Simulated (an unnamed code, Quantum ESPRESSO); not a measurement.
# Work function of Zn(0001), 6 layers, part 3 of 6

How much energy does it take to lift an electron out of Zn(0001), 6 layers, and how far do the settings matter?

Quantum ESPRESSO 7.5; plane-wave DFT, PBE, GBRV ultrasoft pseudopotentials; cross-check by the unnamed code with PAW datasets.

So far. Step 5 (Macroscopic average): Where the running mean is not flat inside, average.x's window, rounded to the grid, doesn't match the spacings there. Step 6 (Valence density): The density integrates to 120.000 electrons, as the 120 of the input ask.

## (7) Projections on atomic orbitals

Projections on atomic orbitals tell which layers and orbitals hold the states near the zero of energy.

The input, pdos.in:

```
&projwfc
  prefix = 'scf'
  outdir = './out'
  filpdos = 'pdos'
  Emin = -2.733
  Emax = 9.267
  DeltaE = 0.1
  ngauss = 0
  degauss = 0.01
/
```

Launch:

```console
> OMP_NUM_THREADS=1 mpirun -n 8 projwfc.x -in pdos.in > pdos.out
```

The program printed:

```text
[banner, memory and clock lines left out]
Program PROJWFC v.7.5 starts

          URL

     ./out/scf.save/

     IMPORTANT: XC functional enforced from input :
     Exchange-correlation= PBE
                           (   1   4   3   4   0   0   0)
     Any further DFT definition will be discarded
     Please, verify this is what you really want

     negative rho (up, down):  6.153E-04 0.000E+00

     Gaussian broadening (read from input): ngauss,degauss=   0    0.010000

     Calling projwave ....
     one sub-group per band group will be used

     linear algebra parallelized on   4 procs

  Problem Sizes
  natomwfc =           78
  nx       =           39
  nbnd     =           72
  nkstot   =           19
  npwx     =          653
  nkb      =          108

     Atomic states used for projection
     (read from pseudopotential files):

     state #   1: atom   1 (Zn ), wfc  1 (l=0 m= 1)
     state #   2: atom   1 (Zn ), wfc  2 (l=1 m= 1)
     state #   3: atom   1 (Zn ), wfc  2 (l=1 m= 2)
     state #   4: atom   1 (Zn ), wfc  2 (l=1 m= 3)
     state #   5: atom   1 (Zn ), wfc  3 (l=2 m= 1)
     state #   6: atom   1 (Zn ), wfc  3 (l=2 m= 2)
     state #   7: atom   1 (Zn ), wfc  3 (l=2 m= 3)
     state #   8: atom   1 (Zn ), wfc  3 (l=2 m= 4)
     state #   9: atom   1 (Zn ), wfc  3 (l=2 m= 5)
     state #  10: atom   1 (Zn ), wfc  4 (l=0 m= 1)
     state #  11: atom   1 (Zn ), wfc  5 (l=1 m= 1)
     state #  12: atom   1 (Zn ), wfc  5 (l=1 m= 2)
     state #  13: atom   1 (Zn ), wfc  5 (l=1 m= 3)
     state #  14: atom   2 (Zn ), wfc  1 (l=0 m= 1)
     state #  15: atom   2 (Zn ), wfc  2 (l=1 m= 1)
     state #  16: atom   2 (Zn ), wfc  2 (l=1 m= 2)
     state #  17: atom   2 (Zn ), wfc  2 (l=1 m= 3)
     state #  18: atom   2 (Zn ), wfc  3 (l=2 m= 1)
     state #  19: atom   2 (Zn ), wfc  3 (l=2 m= 2)
     state #  20: atom   2 (Zn ), wfc  3 (l=2 m= 3)
     state #  21: atom   2 (Zn ), wfc  3 (l=2 m= 4)
     state #  22: atom   2 (Zn ), wfc  3 (l=2 m= 5)
     state #  23: atom   2 (Zn ), wfc  4 (l=0 m= 1)
     state #  24: atom   2 (Zn ), wfc  5 (l=1 m= 1)
     state #  25: atom   2 (Zn ), wfc  5 (l=1 m= 2)
     state #  26: atom   2 (Zn ), wfc  5 (l=1 m= 3)
     state #  27: atom   3 (Zn ), wfc  1 (l=0 m= 1)
     state #  28: atom   3 (Zn ), wfc  2 (l=1 m= 1)
     state #  29: atom   3 (Zn ), wfc  2 (l=1 m= 2)
     state #  30: atom   3 (Zn ), wfc  2 (l=1 m= 3)
     state #  31: atom   3 (Zn ), wfc  3 (l=2 m= 1)
     state #  32: atom   3 (Zn ), wfc  3 (l=2 m= 2)
     state #  33: atom   3 (Zn ), wfc  3 (l=2 m= 3)
     state #  34: atom   3 (Zn ), wfc  3 (l=2 m= 4)
     state #  35: atom   3 (Zn ), wfc  3 (l=2 m= 5)
     state #  36: atom   3 (Zn ), wfc  4 (l=0 m= 1)
     state #  37: atom   3 (Zn ), wfc  5 (l=1 m= 1)
     state #  38: atom   3 (Zn ), wfc  5 (l=1 m= 2)
     state #  39: atom   3 (Zn ), wfc  5 (l=1 m= 3)
     state #  40: atom   4 (Zn ), wfc  1 (l=0 m= 1)
     state #  41: atom   4 (Zn ), wfc  2 (l=1 m= 1)
     state #  42: atom   4 (Zn ), wfc  2 (l=1 m= 2)
     state #  43: atom   4 (Zn ), wfc  2 (l=1 m= 3)
     state #  44: atom   4 (Zn ), wfc  3 (l=2 m= 1)
     state #  45: atom   4 (Zn ), wfc  3 (l=2 m= 2)
     state #  46: atom   4 (Zn ), wfc  3 (l=2 m= 3)
     state #  47: atom   4 (Zn ), wfc  3 (l=2 m= 4)
     state #  48: atom   4 (Zn ), wfc  3 (l=2 m= 5)
     state #  49: atom   4 (Zn ), wfc  4 (l=0 m= 1)
     state #  50: atom   4 (Zn ), wfc  5 (l=1 m= 1)
     state #  51: atom   4 (Zn ), wfc  5 (l=1 m= 2)
     state #  52: atom   4 (Zn ), wfc  5 (l=1 m= 3)
     state #  53: atom   5 (Zn ), wfc  1 (l=0 m= 1)
     state #  54: atom   5 (Zn ), wfc  2 (l=1 m= 1)
     state #  55: atom   5 (Zn ), wfc  2 (l=1 m= 2)
     state #  56: atom   5 (Zn ), wfc  2 (l=1 m= 3)
     state #  57: atom   5 (Zn ), wfc  3 (l=2 m= 1)
     state #  58: atom   5 (Zn ), wfc  3 (l=2 m= 2)
     state #  59: atom   5 (Zn ), wfc  3 (l=2 m= 3)
     state #  60: atom   5 (Zn ), wfc  3 (l=2 m= 4)
     state #  61: atom   5 (Zn ), wfc  3 (l=2 m= 5)
     state #  62: atom   5 (Zn ), wfc  4 (l=0 m= 1)
     state #  63: atom   5 (Zn ), wfc  5 (l=1 m= 1)
     state #  64: atom   5 (Zn ), wfc  5 (l=1 m= 2)
     state #  65: atom   5 (Zn ), wfc  5 (l=1 m= 3)
     state #  66: atom   6 (Zn ), wfc  1 (l=0 m= 1)
     state #  67: atom   6 (Zn ), wfc  2 (l=1 m= 1)
     state #  68: atom   6 (Zn ), wfc  2 (l=1 m= 2)
     state #  69: atom   6 (Zn ), wfc  2 (l=1 m= 3)
     state #  70: atom   6 (Zn ), wfc  3 (l=2 m= 1)
     state #  71: atom   6 (Zn ), wfc  3 (l=2 m= 2)
     state #  72: atom   6 (Zn ), wfc  3 (l=2 m= 3)
     state #  73: atom   6 (Zn ), wfc  3 (l=2 m= 4)
     state #  74: atom   6 (Zn ), wfc  3 (l=2 m= 5)
     state #  75: atom   6 (Zn ), wfc  4 (l=0 m= 1)
     state #  76: atom   6 (Zn ), wfc  5 (l=1 m= 1)
     state #  77: atom   6 (Zn ), wfc  5 (l=1 m= 2)
     state #  78: atom   6 (Zn ), wfc  5 (l=1 m= 3)

[... projections of each state ...]
Lowdin Charges:

     Atom #   1: total charge =  19.9678, s =  2.6786,
     Atom #   1: total charge =  19.9678, p =  7.3339, pz=  2.2817, px=  2.5261, py=  2.5261,
     Atom #   1: total charge =  19.9678, d =  9.9554, dz2=  1.9935, dxz=  1.9945, dyz=  1.9945, dx2-y2=  1.9865, dxy=  1.9865,
     Atom #   2: total charge =  19.9978, s =  2.6227,
     Atom #   2: total charge =  19.9978, p =  7.4261, pz=  2.4056, px=  2.5103, py=  2.5103,
     Atom #   2: total charge =  19.9978, d =  9.9490, dz2=  1.9896, dxz=  1.9930, dyz=  1.9930, dx2-y2=  1.9867, dxy=  1.9867,
     Atom #   3: total charge =  19.9941, s =  2.6159,
     Atom #   3: total charge =  19.9941, p =  7.4300, pz=  2.4124, px=  2.5088, py=  2.5088,
     Atom #   3: total charge =  19.9941, d =  9.9482, dz2=  1.9891, dxz=  1.9928, dyz=  1.9928, dx2-y2=  1.9867, dxy=  1.9867,
     Atom #   4: total charge =  19.9941, s =  2.6159,
     Atom #   4: total charge =  19.9941, p =  7.4300, pz=  2.4124, px=  2.5088, py=  2.5088,
     Atom #   4: total charge =  19.9941, d =  9.9482, dz2=  1.9891, dxz=  1.9928, dyz=  1.9928, dx2-y2=  1.9867, dxy=  1.9867,
     Atom #   5: total charge =  19.9978, s =  2.6227,
     Atom #   5: total charge =  19.9978, p =  7.4261, pz=  2.4056, px=  2.5103, py=  2.5103,
     Atom #   5: total charge =  19.9978, d =  9.9490, dz2=  1.9896, dxz=  1.9930, dyz=  1.9930, dx2-y2=  1.9867, dxy=  1.9867,
     Atom #   6: total charge =  19.9678, s =  2.6786,
     Atom #   6: total charge =  19.9678, p =  7.3339, pz=  2.2817, px=  2.5261, py=  2.5261,
     Atom #   6: total charge =  19.9678, d =  9.9554, dz2=  1.9935, dxz=  1.9945, dyz=  1.9945, dx2-y2=  1.9865, dxy=  1.9865,
     Spilling Parameter:   0.0007
```

Numbers from this step:

```
spilling of the projection : 7.00e-4
```

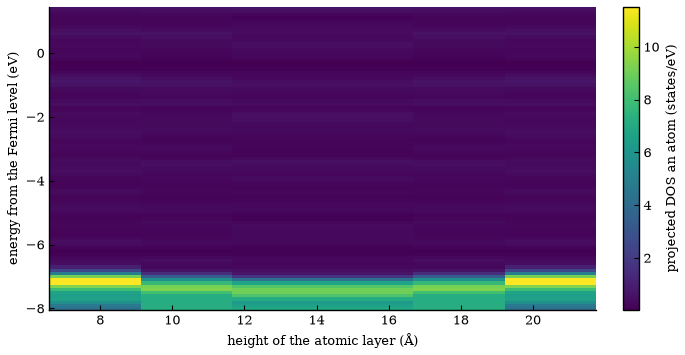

Projected DOS an atom over height of the atomic layer and energy from the Fermi level. Columns are the atomic layers from the bottom up.

The atomic orbitals miss 0.1 % of the occupied states; for empty states the projections can miss much more.

## (8) Self-consistent run: open boundaries by the effective screening medium

The effective screening medium with bc1 puts vacuum on both sides and removes the images along the normal. The slab must sit about z = 0, symmetry is kept, and the .esm1 file holds the planar potential.

The input, esm.in:

```
&control
  prefix = 'esm'
  outdir = './out'
  pseudo_dir = './pseudo'
  calculation = 'scf'
  tprnfor = .true.
/
&system
  ibrav = 0
  nat = 6
  ntyp = 1
  ecutwfc = 40
  ecutrho = 200
  occupations = 'smearing'
  smearing = 'mv'
  degauss = 0.02
  assume_isolated = 'esm'
  esm_bc = 'bc1'
/
&electrons
  conv_thr = 1e-07
  mixing_beta = 0.4
  electron_maxstep = 120
  mixing_mode = 'local-TF'
/
ATOMIC_SPECIES
  Zn  65.3800  zn_pbe_v1.uspp.F.UPF
CELL_PARAMETERS angstrom
  2.66000000000000 0.00000000000000 0.00000000000000
  1.33000000000000 2.30362757406661 0.00000000000000
  0.00000000000000 0.00000000000000 28.34240000000000
ATOMIC_POSITIONS crystal
  Zn  0.666666666700 0.666666666700 -0.222779917100
  Zn  0.000000000000 0.000000000000 -0.133527133700
  Zn  0.666666666700 0.666666666700 -0.043547476600
  Zn  0.000000000000 0.000000000000 0.043547476600
  Zn  0.666666666700 0.666666666700 0.133527133700
  Zn  0.000000000000 0.000000000000 0.222779917100
K_POINTS automatic
  12 12 1 0 0 0
```

Launch:

```console
> OMP_NUM_THREADS=1 mpirun -n 8 pw.x -nk 8 -in esm.in > esm.out
```

The program printed:

```text
[banner, memory and clock lines left out]
Program PWSCF v.7.5 starts
[citation notice left out]

[...]
Message from routine setup:
[...]
bravais-lattice index     =            0
     lattice parameter (alat)  =       5.0267  a.u.
     unit-cell volume          =    1171.9987 (a.u.)^3
     number of atoms/cell      =            6
     number of atomic types    =            1
     number of electrons       =       120.00
     number of Kohn-Sham states=           72
     kinetic-energy cutoff     =      40.0000  Ry
     charge density cutoff     =     200.0000  Ry
     scf convergence threshold =      1.0E-07
     mixing beta               =       0.4000
     number of iterations used =            8  local-TF  mixing
     Exchange-correlation= SLA  PW   PBE  PBE
                           (   1   4   3   4   0   0   0)

     Effective Screening Medium Method
     Boundary Conditions: Vacuum-Slab-Vacuum
     total charge in unit cell        =   0.0000
     grid points for fit at edges     =        4

[...]
PseudoPot. # 1 for Zn read from file:
     ./pseudo/zn_pbe_v1.uspp.F.UPF
     Pseudo is Ultrasoft, Zval = 20.0
     Generated by new atomic code, or converted to UPF format
     Using radial grid of  943 points,  6 beta functions with:
                l(1) =   0
                l(2) =   0
                l(3) =   1
                l(4) =   1
                l(5) =   2
                l(6) =   2
     Q(r) pseudized with  8 coefficients,  rinner =    1.100   1.100   1.100
                                                       1.100   1.100

     atomic species   valence    mass     pseudopotential
     Zn               20.00    65.38000     Zn( 1.00)

     12 Sym. Ops., with inversion, found ( 6 have fractional translation)

[...]
number of k points=    19  Marzari-Vanderbilt smearing, width (Ry)=  0.0200
[...]
Dense  grid:    56077 G-vectors     FFT dimensions: (  24,  24, 243)

     Smooth grid:    39989 G-vectors     FFT dimensions: (  24,  24, 216)

     Initial potential from superposition of free atoms

     starting charge     119.9992, renormalised to     120.0000

     negative rho (up, down):  7.435E-04 0.000E+00
     Starting wfcs are   78 randomized atomic wfcs

     Self-consistent Calculation

     iteration #  1     ecut=    40.00 Ry     beta= 0.40
     Davidson diagonalization with overlap
     c_bands:  2 eigenvalues not converged
     c_bands:  3 eigenvalues not converged
     c_bands:  3 eigenvalues not converged
     ethr =  1.00E-02,  avg # of iterations =  9.8

     Threshold (ethr) on eigenvalues was too large:
     Diagonalizing with lowered threshold

     Davidson diagonalization with overlap
     c_bands:  4 eigenvalues not converged
     ethr =  1.15E-04,  avg # of iterations = 17.7

     negative rho (up, down):  7.166E-04 0.000E+00

     total energy              =   -2769.29750069 Ry
     estimated scf accuracy    <       0.16501803 Ry

     iteration #  2     ecut=    40.00 Ry     beta= 0.40
[...]
negative rho (up, down):  7.519E-04 0.000E+00

[...]
total energy              =   -2769.28424896 Ry
     estimated scf accuracy    <       0.05993032 Ry

     iteration #  3     ecut=    40.00 Ry     beta= 0.40
[...]
negative rho (up, down):  7.527E-04 0.000E+00

[...]
total energy              =   -2769.29539767 Ry
     estimated scf accuracy    <       0.00599308 Ry

     iteration #  4     ecut=    40.00 Ry     beta= 0.40
[...]
negative rho (up, down):  6.946E-04 0.000E+00

[...]
total energy              =   -2769.29928248 Ry
     estimated scf accuracy    <       0.00189026 Ry

     iteration #  5     ecut=    40.00 Ry     beta= 0.40
[...]
negative rho (up, down):  6.162E-04 0.000E+00

[...]
total energy              =   -2769.29988067 Ry
     estimated scf accuracy    <       0.00014094 Ry

     iteration #  6     ecut=    40.00 Ry     beta= 0.40
[...]
negative rho (up, down):  5.688E-04 0.000E+00

[...]
total energy              =   -2769.30002095 Ry
     estimated scf accuracy    <       0.00019354 Ry

[...]
iteration # 10     ecut=    40.00 Ry     beta= 0.40
[...]
negative rho (up, down):  5.439E-04 0.000E+00

[...]
total energy              =   -2769.30013670 Ry
     estimated scf accuracy    <       0.00000526 Ry

     iteration # 11     ecut=    40.00 Ry     beta= 0.40
[...]
negative rho (up, down):  5.814E-04 0.000E+00

[...]
total energy              =   -2769.30007723 Ry
     estimated scf accuracy    <       0.00000462 Ry

     iteration # 12     ecut=    40.00 Ry     beta= 0.40
[...]
negative rho (up, down):  5.928E-04 0.000E+00

[...]
total energy              =   -2769.30006185 Ry
     estimated scf accuracy    <       0.00000072 Ry

     iteration # 13     ecut=    40.00 Ry     beta= 0.40
[...]
negative rho (up, down):  6.080E-04 0.000E+00

[...]
End of self-consistent calculation

          k = 0.0000 0.0000 0.0000 (  4931 PWs)   bands (ev):

  -130.7888-130.7883-130.7190-130.7190-130.5019-130.5019 -84.9420 -84.9356
   -84.9251 -84.9251 -84.9244 -84.9244 -84.8693 -84.8693 -84.8546 -84.8546
   -84.8546 -84.8546 -84.6649 -84.6649 -84.6321 -84.6321 -84.6321 -84.6321
   -14.3439 -13.8470 -13.3344 -12.8827 -12.6502 -12.6455 -12.0434 -11.9171
   -11.8407 -11.8407 -11.8183 -11.8183 -11.7536 -11.7536 -11.7515 -11.7515
   -11.7169 -11.5259 -11.5259 -11.5257 -11.5257 -11.4110 -11.4110 -11.3240
   -11.3240 -11.2644 -11.2644 -11.2468 -11.2468 -11.1356 -11.0509 -11.0509
   -11.0509 -11.0509 -10.0711  -8.5040  -6.9622  -4.8863  -2.8673  -1.0597
    -0.6512   0.3741   0.4333   2.3298   2.4463   4.6777   5.1392   7.3606

          k = 0.0000 0.0962 0.0000 (  4939 PWs)   bands (ev):

  -130.7886-130.7881-130.7189-130.7189-130.5017-130.5017 -84.9417 -84.9356
   -84.9270 -84.9263 -84.9257 -84.9249 -84.8691 -84.8691 -84.8565 -84.8565
   -84.8551 -84.8551 -84.6647 -84.6647 -84.6340 -84.6340 -84.6326 -84.6326
   -14.1383 -13.6462 -13.1500 -12.7551 -12.5401 -12.5334 -12.0253 -11.9084
   -11.8672 -11.8447 -11.7933 -11.7789 -11.7758 -11.7723 -11.7391 -11.7070
   -11.7049 -11.5553 -11.5512 -11.4817 -11.4806 -11.4699 -11.4328 -11.4246
   -11.3643 -11.3327 -11.2959 -11.2709 -11.2489 -11.1170 -11.0915 -11.0571
   -11.0570 -10.8716  -9.8710  -8.3530  -6.6880  -4.6738  -2.6678  -0.8688
    -0.4536   0.5710   0.6291   2.5277   2.6396   4.8789   5.3274   7.5694

[...]
the Fermi energy is    -4.0275 ev

!    total energy              =   -2769.30003504 Ry
     estimated scf accuracy    <       0.00000002 Ry
     smearing contrib. (-TS)   =      -0.00144230 Ry
     internal energy E=F+TS    =   -2769.29859273 Ry

     The total energy is F=E-TS. E is the sum of the following terms:
     one-electron contribution =   75737.10423044 Ry
     hartree contribution      =  -37902.20653644 Ry
     xc contribution           =    -252.97888615 Ry
     ewald contribution        =  -40351.21740058 Ry

     convergence has been achieved in  13 iterations

     Forces acting on atoms (cartesian axes, Ry/au):

     atom    1 type  1   force =     0.00000000    0.00000000    0.00059877
     atom    2 type  1   force =     0.00000000    0.00000000   -0.00010191
     atom    3 type  1   force =     0.00000000    0.00000000   -0.00362170
     atom    4 type  1   force =     0.00000000    0.00000000    0.00362170
     atom    5 type  1   force =     0.00000000    0.00000000    0.00010191
     atom    6 type  1   force =     0.00000000    0.00000000   -0.00059877

     Total force =     0.005193     Total SCF correction =     0.001270
     SCF correction compared to forces is large: reduce conv_thr to get better values

[...]
```

Read from the output:

```
Fermi energy                                                   : -4.027 eV
vacuum line at the lower end of the cell, over the Fermi level : 4.028 eV
vacuum line at the upper end of the cell, over the Fermi level : 4.028 eV
```

The potential energy, planar mean oscillates, so the rows of the table below give means over windows of 2.51 Å about each position, cut where the curve ends. Its maxima inside the range that stand out by 2 % of the span (Å: eV): -5.0: 0.793, -2.6: 0.796, 0.0: 0.465, 2.6: 0.796, 5.0: 0.793. Its minima: -6.3: -15.2, -3.7: -15.4, -1.3: -15.4, 1.3: -15.4, 3.7: -15.4, 6.3: -15.2.

Electrostatic potential energy of an electron; zero at the Fermi level. Table of potential energy, planar mean by z; means over each step:

```csv
z (Å),"potential energy, planar mean (eV)"
-12.86,4.03
-10.35,4.02
-7.84,0.665
-5.33,-6.32
-2.82,-6.34
-0.31,-6.87
2.20,-6.36
4.71,-6.39
7.22,-3.71
9.73,4.00
12.24,4.03
```

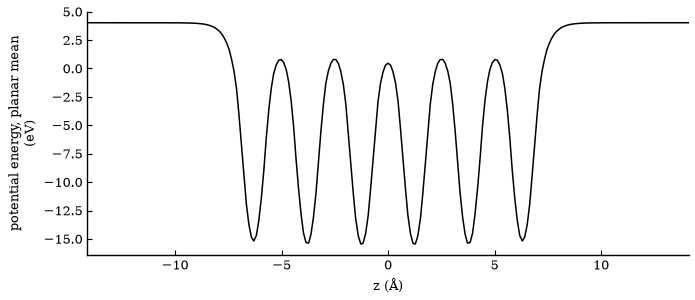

Potential energy, planar mean, plotted against z.

The vacuum levels are read from the outermost 0.7 Å of the cell on either side.

The run needed 13 iterations to bring the estimated error under 1e-07 Ry; the largest force on any atom, held or free, is 0.09 eV/Å.

The upper level is 4.028 eV against 4.026 eV from the periodic run.

[end of part 3 of 6]

[Logs are printed without paths, hosts, clocks, repeated set-up lines and the standing remarks that a program may print on its own settings, such as how far it seeks lower states.]

[Hosts, paths, dates, database ids (printed as entryN), source tags and the programs' standing remarks are cut or masked in the printed files.]

[Maps of the electrostatic potential energy from the unnamed code leave out the sawtooth potential of an applied field or a dipole correction, so their vacuum need not be flat; planar profiles and work functions include it.]
